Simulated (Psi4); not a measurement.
# CH3NS (thioformamide) at BLYP/aug-cc-pVDZ

Aim: the energy change on altering one bond length of CH3NS (thioformamide) at BLYP/aug-cc-pVDZ, from 2 runs. 

The calculation is run with Psi4 1.11.

**1. The structure to begin with**

CH3NS: 6 atoms, total charge 0, spin state singlet. SMILES: `NC=S`. The coordinates come from a PBE0-D4/def2-TZVP relaxation. This is one conformer, not always the lowest.

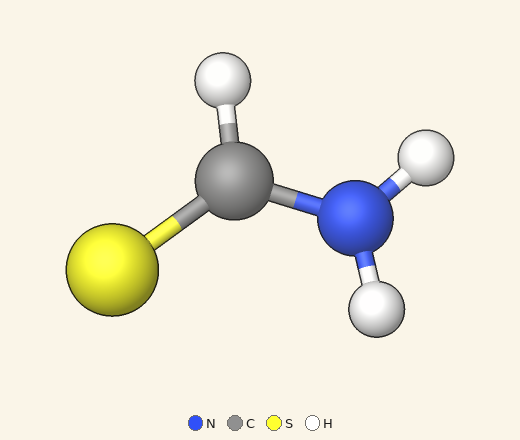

The structure, seen from a chosen angle (nitrogen blue, carbon grey, sulfur yellow, hydrogen white).

**2. Energy and gradient at BLYP/aug-cc-pVDZ**

The input, run_ase.py:

```python
import numpy as np
from ase.calculators.psi4 import Psi4
from ase import Atoms

mol = Atoms(['N', 'C', 'S', 'H', 'H', 'H'], positions=[
    [-0.636300, -0.048520, -0.353380],
    [0.513110, 0.141070, 0.297200],
    [1.569440, -1.020450, 0.735440],
    [-0.905950, -0.983900, -0.612500],
    [-1.239950, 0.718840, -0.591650],
    [0.699650, 1.192950, 0.524900],
])
calc = Psi4(atoms=mol, method='blyp', basis='aug-cc-pVDZ', memory='2200MB', num_threads=1, charge=0, multiplicity=1, label='ch3ns', reference='rks')
calc.psi4.set_options({'puream': True, 'e_convergence': 1e-09, 'd_convergence': 1e-08, 'scf_type': 'pk', 'dft_radial_points': 99, 'dft_spherical_points': 590})
mol.calc = calc

forces = mol.get_forces()
print(f'energy: {mol.get_potential_energy():.6f} eV')
print('forces / eV A^-1')
print(np.round(forces, 5))
```

Started as:

```console
python run_ase.py
```

ch3ns.dat:

```text
[...]
  Running in c1 symmetry.
[...]
  Nuclear repulsion =   95.091829902267335
[...]
  Multiplicity = 1
[...]
  Nalpha       = 16
  Nbeta        = 16
[...]
    Number of basis functions: 100
[...]
   @RKS iter   1:  -492.26343488756493    2.55905e-01   1.06987e-02 ADIIS/DIIS
[...]
   @RKS iter  13:  -492.83410479799880   -6.59384e-12   2.61459e-09 DIIS
[...]
    Orbital Energies [Eh]
    ---------------------
    Doubly Occupied:
       1A    -88.098286     2A    -14.080614     3A    -10.011038
       4A     -7.642512     5A     -5.673385     6A     -5.669914
       7A     -5.663692     8A     -0.878768     9A     -0.685883
      10A     -0.563013    11A     -0.516034    12A     -0.428088
      13A     -0.345386    14A     -0.330916    15A     -0.214093
      16A     -0.183434
[...]
  @RKS Final Energy:  -492.83410479799880
   => Energetics <=
    Nuclear Repulsion Energy =             95.0918299022673352
    One-Electron Energy =                -865.9577624853334328
    Two-Electron Energy =                 317.1182669362427760
    DFT Exchange-Correlation Energy =     -39.0864391511755116
    Empirical Dispersion Energy =           0.0000000000000000
    VV10 Nonlocal Energy =                  0.0000000000000000
    Total Energy =                       -492.8341047979988048
[...]
 Multipole Moments:
 ------------------------------------------------------------------------------------
     Multipole            Electronic (a.u.)      Nuclear  (a.u.)        Total (a.u.)
 ------------------------------------------------------------------------------------
 L = 1.  Multiply by 2.5417464519 to convert [e a0] to [Debye]
 Dipole X            :          2.1110269           -3.4496468           -1.3386199
 Dipole Y            :         -1.4984448            2.2693041            0.7708593
 Dipole Z            :          0.9741717           -1.6134354           -0.6392637
 Magnitude           :                                                    1.6717611
[...]
  -Total Gradient:
     Atom            X                  Y                   Z
    ------   -----------------  -----------------  -----------------
       1        0.010816410761     0.001454827980     0.006082524673
       2       -0.002213159715    -0.013881937848    -0.002872073910
       3       -0.018898699970     0.019958736409    -0.007939516479
       4        0.004062997105     0.010205886941     0.003441943602
       5        0.007677297216    -0.008567536173     0.003169176306
       6       -0.001448908704    -0.009170933083    -0.001884387772
[...]
```

The script printed:

```text
energy: -13410.699072 eV
forces / eV A^-1
[[-0.5562  -0.07481 -0.31278]
 [ 0.11381  0.71384  0.14769]
 [ 0.97181 -1.02632  0.40827]
 [-0.20893 -0.52481 -0.17699]
 [-0.39478  0.44056 -0.16297]
 [ 0.07451  0.47159  0.0969 ]]
```

Run time: 32 s. Hardware: 1 thread of AMD EPYC 7R43 (Zen 3), shared host; peak memory 1 GiB.

**3. The distorted shape at the same level**

The input, run.py:

```python
import psi4

psi4.set_memory(2200000000)
psi4.set_num_threads(1)
psi4.core.set_output_file('ch3ns.out', False)

mol = psi4.geometry("""
0 1
N     -2.28839976    -0.27081476    -1.28246263
C      0.96963737     0.26658366     0.56162660
S      2.96581177    -1.92837102     1.38978018
H     -2.79796440    -2.03842678    -1.77212847
H     -3.42913293     1.17928548    -1.73272768
H      1.32214688     2.25434878     0.99191724
units bohr
symmetry c1
""")

options = {'basis': 'aug-cc-pVDZ', 'puream': True, 'e_convergence': 1e-09, 'd_convergence': 1e-08, 'scf_type': 'pk', 'dft_radial_points': 99, 'dft_spherical_points': 590}
psi4.set_options(options)

e_tot, wfn = psi4.gradient('blyp', return_wfn=True)
psi4.oeprop(wfn, 'QUADRUPOLE', 'WIBERG_LOWDIN_INDICES', 'LOWDIN_CHARGES', title='BLYP')
print('gradient / Eh bohr^-1')
print(e_tot.np.round(6))
print(f'energy = {wfn.energy():.10f} Eh')
```

Started as:

```console
python run.py
```

ch3ns.out:

```text
[...]
  Running in c1 symmetry.
[...]
  Nuclear repulsion =   83.310066218943334
[...]
  Multiplicity = 1
[...]
  Nalpha       = 16
  Nbeta        = 16
[...]
    Number of basis functions: 100
[...]
   @RKS iter   1:  -491.77540313957945    2.93585e-01   1.36032e-02 DIIS/ADIIS
[...]
   @RKS iter  14:  -492.73395874761434   -1.81899e-12   3.37484e-09 DIIS
[...]
    Orbital Energies [Eh]
    ---------------------
    Doubly Occupied:
       1A    -88.158238     2A    -14.032117     3A    -10.047918
       4A     -7.700282     5A     -5.730241     6A     -5.728614
       7A     -5.722288     8A     -0.746863     9A     -0.719730
      10A     -0.532425    11A     -0.436505    12A     -0.382055
      13A     -0.347396    14A     -0.296777    15A     -0.225723
      16A     -0.200478
[...]
  @RKS Final Energy:  -492.73395874761434
   => Energetics <=
    Nuclear Repulsion Energy =             83.3100662189433336
    One-Electron Energy =                -842.2859821054886424
    Two-Electron Energy =                 305.1189790825523005
    DFT Exchange-Correlation Energy =     -38.8770219436213509
    Empirical Dispersion Energy =           0.0000000000000000
    VV10 Nonlocal Energy =                  0.0000000000000000
    Total Energy =                       -492.7339587476143379
[...]
  -Total Gradient:
     Atom            X                  Y                   Z
    ------   -----------------  -----------------  -----------------
       1       -0.074438007706    -0.013148294189    -0.042250078176
       2        0.040050470074     0.029764208370     0.025439884589
       3        0.018004829146    -0.006999893805     0.008999008441
       4       -0.002417091548     0.010779598971    -0.000027570731
       5        0.003663471364    -0.012302660097     0.000536653401
       6        0.015144699682    -0.008095911856     0.007306320755
[...]
 Multipole Moments:
 ------------------------------------------------------------------------------------
     Multipole            Electronic (a.u.)      Nuclear  (a.u.)        Total (a.u.)
 ------------------------------------------------------------------------------------
 L = 1.  Multiply by 2.5417464519 to convert [e a0] to [Debye]
 Dipole X            :          3.9386202           -4.0974749           -0.1588547
 Dipole Y            :         -1.7807725            2.1624478            0.3816753
 Dipole Z            :          1.9388469           -1.9801143           -0.0412674
 Magnitude           :                                                    0.4154683
 L = 2.  Multiply by 1.3450342976 to convert [e a0^2] to [Debye ang]
 Quadrupole XX       :       -190.7554867          172.1976290          -18.5578576
 Quadrupole XY       :         50.8512270          -51.1770530           -0.3258260
[...]
```

Standard output:

```text
gradient / Eh bohr^-1
[[-7.4438e-02 -1.3148e-02 -4.2250e-02]
 [ 4.0050e-02  2.9764e-02  2.5440e-02]
 [ 1.8005e-02 -7.0000e-03  8.9990e-03]
 [-2.4170e-03  1.0780e-02 -2.8000e-05]
 [ 3.6630e-03 -1.2303e-02  5.3700e-04]
 [ 1.5145e-02 -8.0960e-03  7.3060e-03]]
energy = -492.7339587476 Eh
```

It took 31 s on 1 thread of AMD EPYC 7R43 (Zen 3), shared host; peak memory 0.98 GiB.

**4. Summary of results**

At BLYP/aug-cc-pVDZ:

| quantity | value |
| --- | --- |
| first shape: total energy | -492.83410 Eh |
| first shape: dipole moment | 4.25 D |
| first shape: HOMO energy | -4.99 eV |
| first shape: LUMO energy | -1.90 eV |
| first shape: HOMO–LUMO gap | 3.10 eV |
| first shape: largest force on an atom | 1.471 eV/Å |
| distorted shape: total energy | -492.73396 Eh |
| distorted shape: dipole moment | 1.06 D |
| distorted shape: HOMO energy | -5.46 eV |
| distorted shape: LUMO energy | -3.35 eV |
| distorted shape: HOMO–LUMO gap | 2.11 eV |
| distorted shape: largest force on an atom | 4.453 eV/Å |
| energy change with the N1–C2 bond stretched from 1.334 to 2.001 Å | 2.725 eV |

**Reading.** With the N1–C2 bond stretched from 1.334 to 2.001 Å the energy rises by 2.73 eV (63 kcal/mol). The first shape isn't relaxed at this level, so the change isn't measured from a minimum. A restricted reference can't describe the breaking bond well at this length. The largest force (first shape) is 1.47 eV/Å: the shape isn't a stationary point for this species at this level.
